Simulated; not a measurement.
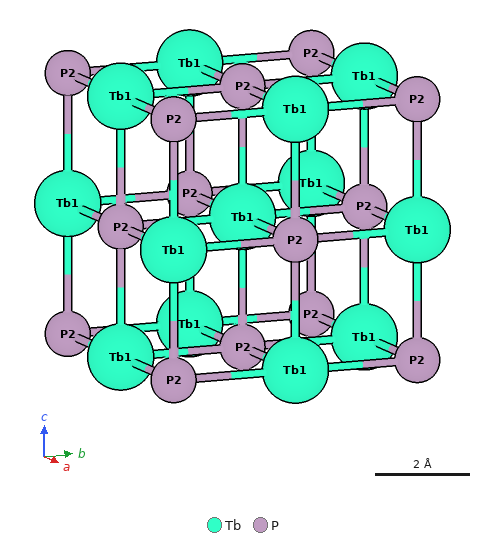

The input geometry (ball-and-stick view of the cell 4 times as large as that of the calculation, set on its symmetry axes, seen slightly off an axis; atoms are numbered from 1 in the order of the input).

# Single-point calculation, with input and output: TbP (part 1 of 2)

TbP (Fm-3m, 2 atoms in the cell), computed with DFT PBE+U by linear response, scalar-relativistic, plane waves, PAW, spin-polarised.

The run did not end well. It belongs to a series of runs on one base structure; here: U by self-consistent. Figures and captions count atoms from 1; the log counts them from 0 in places.

## The input
```yaml
crystal:
  lattice:
    - [0.0, 2.8439988632, 2.8439988632]
    - [2.8439988632, 0.0, 2.8439988632]
    - [2.8439988632, 2.8439988632, 0.0]
  atoms:
    - { symbol: Tb, position: [0.5, 0.5, 0.5], spin: 6.0 }
    - { symbol: P, position: [0.0, 0.0, 0.0] }
basis:
  ecutwfc: 420
  ecutrho_ratio: 4
kpoints:
  mp_grid: { grid: [8, 8, 8] }
hamiltonian:
  xc: pbe
  hubbard:
    sites: [{ species: Tb, l: f, u_eff: self-consistent, starting_u: 6.0 }]
    lr: { qmesh: [2, 2, 2], max_cycles: 8 }
scf:
  occupations: { method: gaussian, width: 0.05 }
output:
  forces: true
  stress: true
  eigenvalues: true
  populations: true
  hubbard: { sites: [{ species: Tb, l: f }] }
  dos: { projected: true, de: 0.02 }
  write_density: true
  write_potential: true
  elf: true
  volumetric_format: npy
magnetization:
  spin_polarized: true
checkpoint:
  read: start.run
  write: ck
  compress: false
  write_wavefunctions: false
  write_every: 100000
```

Launch command:
```bash
dft run input.yaml --threads 4 --pin off --max-ram 6144MiB --backend cpu --events-out ev --progress --plain --runs-dir out
```

## Output
```
Warning: output.stress: scf.convergence.dr2_threshold = 1e-7 eV (the SCF's general default) is looser than the 2e-10 eV advised for a printed stress (1e-10 eV for each atom of the cell: 2). What an SCF threshold leaves in a stress goes as its square root, and in the free energy as the threshold itself, and one threshold admits the most on a small cell: of the crystals measured, under no hybrid functional and no lock of the moments, on runs that ended without the residual-converged pass, on stresses that held no estimate of that error, the worst erred by over 100 MPa in a component at 1e-7 eV an atom and by under 5 at 1e-10. Set scf.convergence.dr2_threshold to 2e-10 eV or tighter. The threshold is an SCF's pass mark: one that does not reach it within its budget of iterations ends unconverged, or closes short of it on a stop that the run arms, and scf.convergence.dr2_threshold's page says what that costs each kind of run
Warning: checkpoint.read: the saved state's DFT+U term is not this run's: `term`: saved at its own U and V, current at U and V computed by this input's settings. As far as this difference goes, the run starts from the state. It converges under its own deck, and can end on the saved state's solution where another lies lower in energy: compare its result with that of a run that reads no state
Tb: projections on atomic orbitals take those of the free atom [Kr 4d10] 4f9 5s2 5p6 5d0 6s2, of charge +0.00 (hamiltonian.pseudopotentials.projection_atoms); the dataset's partial waves leave at most 4.5e-4 of an orbital's norm unspanned inside its sphere
P: projections on atomic orbitals take those of the free atom [Ne] 3s2 3p3, of charge +0.00 (hamiltonian.pseudopotentials.projection_atoms); the dataset's partial waves leave at most 1.0e-7 of an orbital's norm unspanned inside its sphere
Engine: dft, aarch64-unknown-linux-gnu
Pseudopotentials: kind: paw
Pseudopotential: Tb, paw, valence charge 19, recommended cutoff 420 eV (normal), Tb.paw
Pseudopotential: P, paw, valence charge 5, recommended cutoff 420 eV (normal), P.paw
Functional definition: PBE
  parameter kappa = 0.804
  parameter beta = 0.06672455060314922
  exchange = pbe_x(kappa = kappa, mu = beta*pi^2/3)
  correlation = pbe_c(beta = beta)
davidson cushion auto → off  (block headroom 4 ≥ Hubbard manifold empty extent 3; pin scf.eigensolver.cushion to override)
LR-U cycle 1: input U_eff = [6.000] eV
Crystal: 2 atoms, lattice volume = 46.006 Å³
Basis set: ecut = 420 eV, 893 PW (Γ), exchange–correlation on 54×54×54 points (8 copies of the dense FFT grid, shifted against one another)
Bands: 19, of which v1, the nominal top of the filled ones, is band 12 counted from 1 (11 counted from 0)
Symmetry: 48 space group operations
Space group: Fm-3m (ITA 225), of the structure as read, at distance tolerance 3.6e-5 Å
Magnetic group: BNS 225.116 (UNI 1618), of the structure as read, at distance tolerance 3.6e-5 Å
k-points: 29 of 512
Non-local potential: Tb, projectors of the file, l = 0: 3, l = 1: 2, l = 2: 2, l = 3: 3
Non-local potential: P, projectors of the file, l = 0: 2, l = 1: 2, l = 2: 2
PAW form: soft (Blöchl's): semilocal exchange-correlation on the pseudo side does not see the compensation charge
PAW one-centre angular grid: Tb, 590 points (default); XC on 64 Gauss nodes
PAW one-centre angular grid: P, 110 points (default); XC on 64 Gauss nodes
Initial density: read from a saved state, or passed on in memory by an earlier SCF of this step, an earlier step, the calling program or the single point that the run made first
Starting moments: Σ|m| = 6 μB on 1 of 2 sites; this step starts from the density that it was given
Initial wavefunctions: pseudopotential atomic-orbital guess
Functional: x = pbe(κ = 0.804, μ = 0.2195149727645171), c = pbe(β = 0.06672455060314922)
iter 1 solved again at ethr=2.85e-5 eV; its pass at ethr=1.00e-1 eV (dr2=6.83e-3 eV) is discarded
SCF iter   1: F=—  HF=-10702.193094 eV  |F-HF|=—  |Δ(HF+E_count)|=         —  Δρ=1.40e-5 (↑1.40e-5 ↓8.78e-6)  dr2=3.52e-7  dr2_m=6.83e-9  M=5.984 μB ∫|m|=6.175 μB  β_m=0.30  ethr=2.85e-5  ⟨swp⟩=11.4  Hψ=8685  notcnv=4
eigensolver tolerance schedule: the retry pair's looser diagonalisation over-reported the residual by 19398.81 of it (diagonalisation noise at an unbounded share of the residual, at the tolerance the schedule requests for it); recorded, not acted on — ethr = c·dr2/N_el stays at c = 1.0e-1
preconditioner: auto → Kerker (q_TF=auto, 2.448 Å⁻¹)  [metal: Δε(μ)=0.049 eV  Ē_g=13.435 eV  σ=0.050 eV  W_gap=0.50  n_scr=14 (ndim 8)  ℏωp=25.7 eV  f_vac=0.000  D(μ)=0.29/eV (n_scr^D=0)]
spin=Collinear: Kerker preconditioning applied to the charge; magnetization (m = ρ↑ − ρ↓) channel mixes plain (no charge-response kernel on spin).
iter 2 solved again at ethr=1.04e-10 eV; its pass at ethr=1.47e-9 eV (dr2=2.50e-8 eV) is discarded
SCF iter   2: F=—  HF=-10702.193102 eV  |F-HF|=—  |Δ(HF+E_count)|=   8.10e-6  Δρ=4.52e-6 (↑4.52e-6 ↓2.47e-6)  dr2=2.55e-8  dr2_m=8.13e-10  M=5.984 μB ∫|m|=6.176 μB  β_m=0.27  ethr=1.04e-10  ⟨swp⟩=2.6  Hψ=5848  notcnv=0  defer=2
SCF iter   3: F=—  HF=-10702.193102 eV  |F-HF|=—  |Δ(HF+E_count)|=   3.31e-9  Δρ=3.52e-6 (↑3.52e-6 ↓1.93e-6)  dr2=1.51e-8  dr2_m=5.49e-10  M=5.984 μB ∫|m|=6.176 μB  β_m=0.63  ethr=1.04e-10  ⟨swp⟩=2.1  Hψ=1809  notcnv=0  defer=1
SCF iter   4: F=—  HF=-10702.193102 eV  |F-HF|=—  |Δ(HF+E_count)|=   2.60e-9  Δρ=5.30e-7 (↑5.22e-7 ↓5.30e-7)  dr2=1.08e-10  dr2_m=7.31e-11  M=5.984 μB ∫|m|=6.176 μB  β_m=0.82  ethr=6.28e-11  ⟨swp⟩=3.9  Hψ=2107  notcnv=0
SCF iter   5: F=—  HF=-10702.193102 eV  |F-HF|=—  |Δ(HF+E_count)|=  3.64e-10  Δρ=2.67e-7 (↑1.83e-7 ↓2.67e-7)  dr2=2.47e-11  dr2_m=1.66e-11  M=5.984 μB ∫|m|=6.176 μB  β_m=0.90  ethr=1.00e-12  ⟨swp⟩=4.8  Hψ=2780  notcnv=0
SCF iter   6: F=—  HF=-10702.193102 eV  |F-HF|=—  |Δ(HF+E_count)|=  6.18e-11  Δρ=7.28e-8 (↑7.28e-8 ↓7.14e-8)  dr2=8.99e-12  dr2_m=7.61e-13  M=5.984 μB ∫|m|=6.176 μB  β_m=0.80  ethr=1.00e-12  ⟨swp⟩=3.1  Hψ=2197  notcnv=0
SCF iter   7: F=-10702.193102 eV  HF=-10702.193102 eV  |F-HF|=3.64e-12  |Δ(HF+E_count)|=    0.00e0  Δρ=4.22e-8 (↑4.22e-8 ↓2.86e-8)  dr2=3.45e-12  dr2_m=8.32e-14  M=5.984 μB ∫|m|=6.176 μB  ethr=1.00e-12  ⟨swp⟩=2.0  Hψ=1797  notcnv=0
SCF 1 converged in 7 iterations: F = -10702.193102 eV  dr2 = 3.45e-12
  greatest PAW one-centre occupation: 0.996 electrons in one spin orbital (limit 2), on the Tb atom at site 0 (counted from 0), in its partial waves of l = 0
NSCF: frozen V_eff on 29 k-points
NSCF: frozen V_eff on 130 k-points
DFPT response loops at q = (0, 0, -0.5) (fractional): preconditioner auto → Kerker (q_TF=auto, 2.448 Å⁻¹) (partly filled bands, converged f_vac=0.000); β = 1.00, the filter's whole step (`scf.mixing.beta` (0.30) is not read by the response loops under this deck's `scf.mixing.preconditioner`; to damp them name `kerker` or `kerker_dos`, under which they read `scf.mixing.beta`, and type it under 1.00, their step now; both keys bind the ground state too); Broyden in place of MSR1
NSCF: frozen V_eff on 118 k-points
DFPT response loops at q = (0, -0.5, -0.5) (fractional): mixed as the last ones told, above
NSCF: frozen V_eff on 29 k-points
DFPT response loops at q = (0, 0, 0) (fractional): mixed as the last ones told, above
LR-U cycle 1: largest |computed − input| of the U and V asked for = 5.0601 eV
LR-U cycle 2: input U_eff = [0.940] eV
Initial density: handed on by an earlier stage of this run
Initial wavefunctions: pseudopotential atomic-orbital guess (no wavefunctions were taken with the density)
iter 1 solved again at ethr=6.06e-4 eV; its pass at ethr=1.00e-1 eV (dr2=1.46e-1 eV) is discarded
```

The run behind this (2 atoms in its input) lasted 1.7 min of wall time on 4 threads of Arm Neoverse V2, with a peak memory of 0.55 GiB. The host was shared, and the program was a development build.
